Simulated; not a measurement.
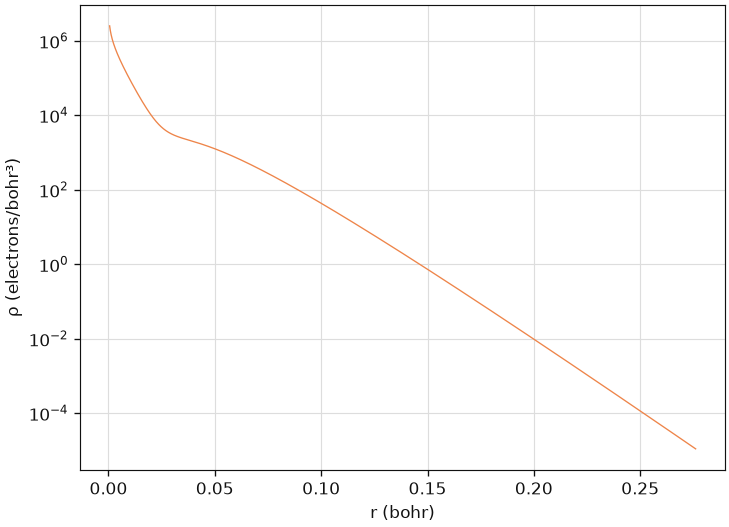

The U⁸⁸⁺ ion; electrons: [He] 2s2. Level of theory: scalar-relativistic Kohn-Sham, LDA (Slater exchange, Perdew-Wang correlation), spin-unpolarised, spherical densities, finite nucleus. Computed with the in-house radial solver.

The plot shows the electron density ρ(r) on a logarithmic scale.

**Describe it and give its main numbers.**

The density falls from 2.5×10⁶ electrons/bohr³ at the inner end (r = 0.00055 bohr) to 0.001 at r = 0.226 bohr, a common measure of the size of an atom or ion. The highest occupied orbital, 2s (⟨r⟩ = 0.0554 bohr, −32.29 keV), is also the most diffuse and sets the fall-off far out: over the last part drawn ln ρ falls by 90 per bohr, against 2√(−2ε) = 97 for the pure exponential. The steps in the slope mark the shells; the radial density has its minima at 0.029 bohr.

Run time: the run behind this needed 0.03 s (wall time) on one thread of Arm Neoverse V2. The host was shared, so the time is rough.
